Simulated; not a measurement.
System: BiP, space group P6_3mc (No. 186) (cell built by us, not taken from a database).

Structure:
```
CELL_PARAMETERS angstrom
4.90481 0.00000 0.00000
-2.45241 4.24769 0.00000
0.00000 0.00000 6.17371
ATOMIC_POSITIONS crystal
Bi 0.66667 0.33333 0.03177
Bi 0.33333 0.66667 0.53177
P 0.66667 0.33333 0.59343
P 0.33333 0.66667 0.09343
```

Calculation: plane-wave density functional theory, PAW datasets, Gaussian smearing 0.05 eV: elastic constants from the stress of strained cells with relaxed atoms, Voigt order in the Cartesian frame of the cell vectors, engineering shear strains. Level: PBE, no spin polarisation.

- PAW set: soft_2
- wave cutoff: 420 eV
- k mesh: 8×8×6

What does the calculation give for the stiffness matrix in Voigt order?

Its least eigenvalue is negative (−4.5 GPa), so the crystal is mechanically unstable.

Stiffness matrix C (GPa), Voigt order:
```json
{"": "xx", "xx": "65.6", "yy": "70.1", "zz": "14.0", "yz": "0.0", "xz": "0.0", "xy": "0.0"}
{"": "yy", "xx": "70.1", "yy": "65.6", "zz": "14.0", "yz": "0.0", "xz": "0.0", "xy": "0.0"}
{"": "zz", "xx": "14.0", "yy": "14.0", "zz": "49.7", "yz": "0.0", "xz": "0.0", "xy": "0.0"}
{"": "yz", "xx": "0.0", "yy": "0.0", "zz": "0.0", "yz": "15.2", "xz": "0.0", "xy": "0.0"}
{"": "xz", "xx": "0.0", "yy": "0.0", "zz": "0.0", "yz": "0.0", "xz": "15.2", "xy": "0.0"}
{"": "xy", "xx": "0.0", "yy": "0.0", "zz": "0.0", "yz": "0.0", "xz": "0.0", "xy": "-2.2"}
```

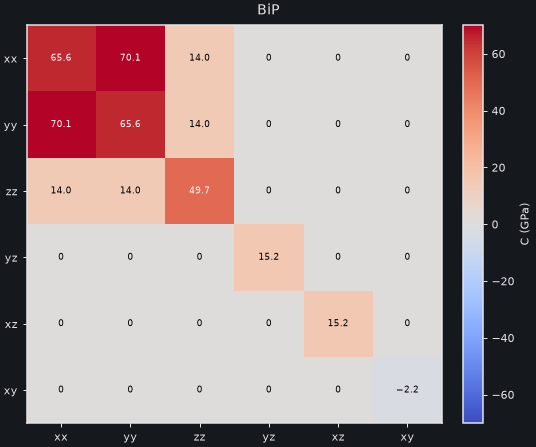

Run time: the PBE elastic-constant run behind this (4 atoms in its input) took 4.3 min (wall time) on 2 threads of Arm Neoverse V2, with a peak memory of 0.59 GiB. Launch command: `dft run input.yaml --threads 2 --pin off --max-ram 2662MiB --backend cpu --events-out ev --progress --plain --runs-dir out`. The host was shared, so the time is rough. The program was a development build.
